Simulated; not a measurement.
**C5H10O2 (ethyl propionate) at HF/3-21G**

What is the electronic atomisation energy of C5H10O2 (ethyl propionate) at HF/3-21G? 

The results are computed with an electronic-structure code.

27 further runs of the same task are left out: 27 set aside as unsound or not needed. Runs told in other sessions of the task aren't counted.

**1. The molecule**

C5H10O2 has 17 atoms, charge 0, and is taken as a singlet. As SMILES, `CCOC(=O)CC`. Geometry: relaxed at PBE0-D4/def2-TZVP. This is one conformer, not always the lowest.

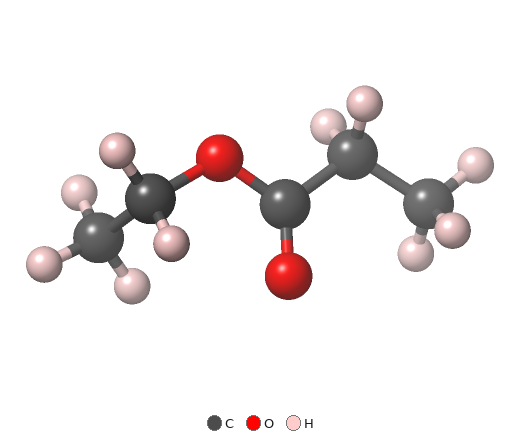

The structure, seen from a chosen angle (carbon dark grey, oxygen red, hydrogen pink).

**2. A single-point energy at HF/3-21G**

Contents of job.yaml:

```yaml
crystal:
  periodic: [false, false, false]
  atoms:
    - symbol: C
      position_ang: [1.084350, -0.405420, -2.437660]
    - symbol: C
      position_ang: [1.671310, -0.558380, -1.055810]
    - symbol: O
      position_ang: [0.658770, -0.851010, -0.085100]
    - symbol: C
      position_ang: [0.003110, 0.198930, 0.429400]
    - symbol: O
      position_ang: [0.230350, 1.341430, 0.132280]
    - symbol: C
      position_ang: [-1.037330, -0.251720, 1.417480]
    - symbol: C
      position_ang: [-1.794120, 0.898890, 2.045980]
    - symbol: H
      position_ang: [0.528400, -1.300280, -2.724750]
    - symbol: H
      position_ang: [0.416950, 0.456180, -2.480320]
    - symbol: H
      position_ang: [1.885320, -0.252700, -3.164940]
    - symbol: H
      position_ang: [2.201500, 0.345890, -0.752310]
    - symbol: H
      position_ang: [2.353320, -1.408100, -1.005820]
    - symbol: H
      position_ang: [-0.531080, -0.863190, 2.170990]
    - symbol: H
      position_ang: [-1.709430, -0.937760, 0.892080]
    - symbol: H
      position_ang: [-1.117510, 1.568040, 2.579290]
    - symbol: H
      position_ang: [-2.305490, 1.492400, 1.286940]
    - symbol: H
      position_ang: [-2.538430, 0.526800, 2.752260]
basis:
  gaussian: {orbitals: 3-21G.json}
hamiltonian: {xc: hf}
accuracy: high
output: {orbitals: {seedname: orbitals}}
```

The basis set 3-21G is read from a file made from the Basis Set Exchange's data (not shown).

Started as:

```
$ dft run job.yaml --threads 1 --pin off --max-ram 3480MiB --events-out events.jsonl --progress --plain --runs-dir runs
```

Standard output:

```text
Warning: RAYON_NUM_THREADS=1 ignored (pool sized by the plan → 1); use --threads N
Functional definition: HF
  name "HF"
  exchange = exact_x
  correlation = 0
2069 factors; integrals over basis functions are off by at most 1.9e-8 eV
mean field evaluation 1: about -9328.5983 eV, gradient 4.2e1 eV
mean field evaluation 2: about -9329.2683 eV, gradient 4.3e1 eV
mean field evaluation 4: about -9333.2162 eV, gradient 4.6e0 eV
mean field evaluation 8: about -9333.2904 eV, gradient 4.7e-1 eV
mean field evaluation 16: about -9333.2923 eV, gradient 6.6e-7 eV
mean field -9333.29230928 eV, -342.9921660332 hartree, gradient 1.7e-8 eV, S^2 0.000000; 0 other end points of the search recorded, 0 dependent functions left out
reference -9333.29230928 eV, -342.9921660332 hartree; 28, 28 occupied and 55, 55 virtual orbitals, 2069 factors
Total energy: -9333.29230928 eV, -342.9921660332 hartree
```

It took 1.1 s on 1 thread of AMD EPYC 9R45 (Zen 5), shared host; peak memory 0.26 GiB.

**3. The C atom, same level**

Contents of job.yaml:

```yaml
crystal:
  periodic: [false, false, false]
  atoms:
    - {symbol: C, position_ang: [0.000000, 0.000000, 0.000000]}
basis:
  gaussian:
    orbitals: 3-21G.json
accuracy: high
hamiltonian:
  xc: hf
magnetization:
  spin_polarized: true
  initial_magnetization: 2
```

The basis set 3-21G is read from a file made from the Basis Set Exchange's data (not shown).

Run the same way, it converges to -37.48107 Eh (log not shown).

**4. The H atom at the same level**

Contents of molecule.yaml:

```yaml
crystal:
  periodic: [false, false, false]
  atoms:
    - {symbol: H, position_ang: [0.000000, 0.000000, 0.000000]}
basis:
  gaussian: {orbitals: 3-21G.json}
hamiltonian: {xc: hf}
magnetization: {spin_polarized: true, initial_magnetization: 1}
accuracy: high
```

The basis set 3-21G is read from a file made from the Basis Set Exchange's data (not shown).

Started as:

```
$ dft run molecule.yaml --threads 1 --pin off --max-ram 3480MiB --events-out events.jsonl --progress --plain --runs-dir runs
```

Standard output:

```text
Warning: RAYON_NUM_THREADS=1 ignored (pool sized by the plan → 1); use --threads N
Functional definition: HF
  name "HF"
  exchange = exact_x
  correlation = 0
3 factors; integrals over basis functions are off by at most 5.6e-10 eV
mean field evaluation 1: about -13.4868 eV, gradient 1.3e0 eV
mean field evaluation 2: about -13.4868 eV, gradient 1.3e0 eV
mean field evaluation 4: about -13.5023 eV, gradient 2.1e-5 eV
mean field evaluation 8: about -13.5023 eV, gradient 1.0e-12 eV
mean field -13.50225274 eV, -0.4961986360 hartree, gradient 4.5e-8 eV, S^2 0.750000; 0 other end points of the search recorded, 0 dependent functions left out
reference -13.50225274 eV, -0.4961986360 hartree; 1, 0 occupied and 1, 2 virtual orbitals, 3 factors
Total energy: -13.50225274 eV, -0.4961986360 hartree
```

Wall time 0.04 s (1 thread of AMD EPYC 9R45 (Zen 5), shared host).

**5. The O atom, same level**

Contents of job.yaml:

```yaml
crystal:
  periodic: [false, false, false]
  atoms:
    - {symbol: O, position_ang: [0.000000, 0.000000, 0.000000]}
basis:
  gaussian: {orbitals: 3-21G.json}
magnetization: {spin_polarized: true, initial_magnetization: 2}
hamiltonian: {xc: hf}
accuracy: high
```

The basis set 3-21G is read from a file made from the Basis Set Exchange's data (not shown).

Run the same way, it converges to -74.39366 Eh (log not shown).

**6. What came out**

At HF/3-21G:

| quantity | value |
| --- | --- |
| molecule: total energy | -342.99217 Eh |
| molecule: HOMO energy | -11.71 eV |
| molecule: LUMO energy | 5.28 eV |
| molecule: HOMO–LUMO gap | 16.99 eV |
| C atom: total energy | -37.48107 Eh |
| C atom: ⟨S²⟩ | 2.001 |
| H atom: total energy | -0.49620 Eh |
| H atom: ⟨S²⟩ | 0.750 |
| O atom: total energy | -74.39366 Eh |
| O atom: ⟨S²⟩ | 2.001 |
| electronic atomisation energy | 50.001 eV |

In words: Taking the molecule apart into free atoms costs 50.00 eV (1153 kcal/mol), before zero-point energy and without spin-orbit coupling. Hartree–Fock lacks the correlation of the bonding pairs, which as a rule makes this value much too low; in minimal bases other errors can mask that. The basis has no polarisation functions, which makes bonds too weak.
